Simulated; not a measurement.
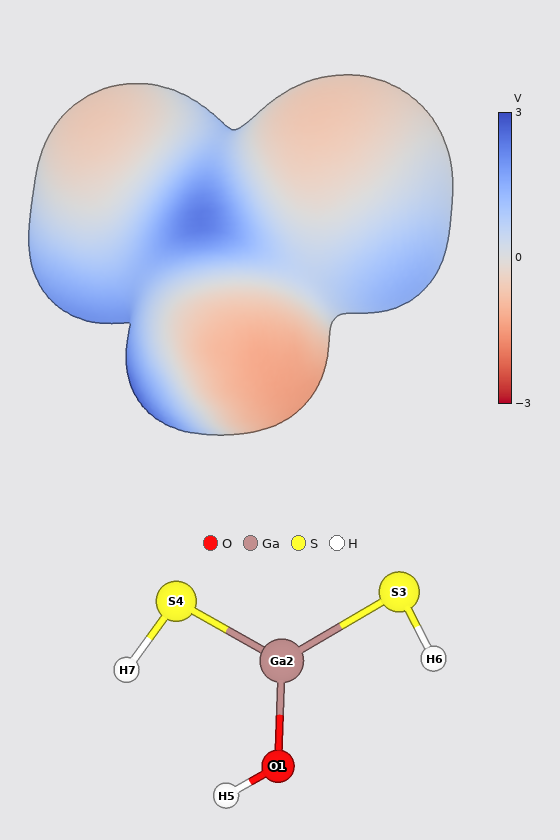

*GaH3OS2 (SMILES [OH][Ga]([SH])[SH]). The molecular electrostatic potential painted on the density surface at 0.002 e/bohr³, seen at a tilt; red is negative and blue positive. The bare structure is drawn below in the same view.*

Geometry: PBE0-D4/def2-TZVP.

These are results of RKS PBE0-D4/def2-TZVPP, not measurements.

Input

```
crystal:
  periodic: [false, false, false]
  atoms:
    - {symbol: O, position_ang: [-1.345900, 0.632066, 0.190227]}
    - {symbol: Ga, position_ang: [0.263839, -0.126032, 0.092949]}
    - {symbol: S, position_ang: [1.250549, -0.524631, 2.000490]}
    - {symbol: S, position_ang: [1.232644, -0.644579, -1.808517]}
    - {symbol: H, position_ang: [-1.765798, 0.796435, -0.656453]}
    - {symbol: H, position_ang: [0.211963, -0.018272, 2.688661]}
    - {symbol: H, position_ang: [0.213903, -0.182887, -2.553056]}
basis:
  gaussian: {orbitals: def2-TZVPP}
hamiltonian: {xc: pbe0, dispersion: d4}
output: {orbitals: {seedname: orbitals}}
```

Command:

```sh
dft run in.yaml --threads 2 --pin off --events-out ev --progress --plain --max-ram 32768MiB --backend cpu
```

### Describe the electrostatic potential map.

The most negative region (about −1.3 V) lies over O1, the most positive (about +2.6 V) over H5. O1 is a likely acceptor of a hydrogen bond.

Timing: a run of the PBE0-D4/def2-TZVPP single point behind this (7 atoms in its input) took 6 s of wall time on 2 threads (processor not recorded). The program was a development build.
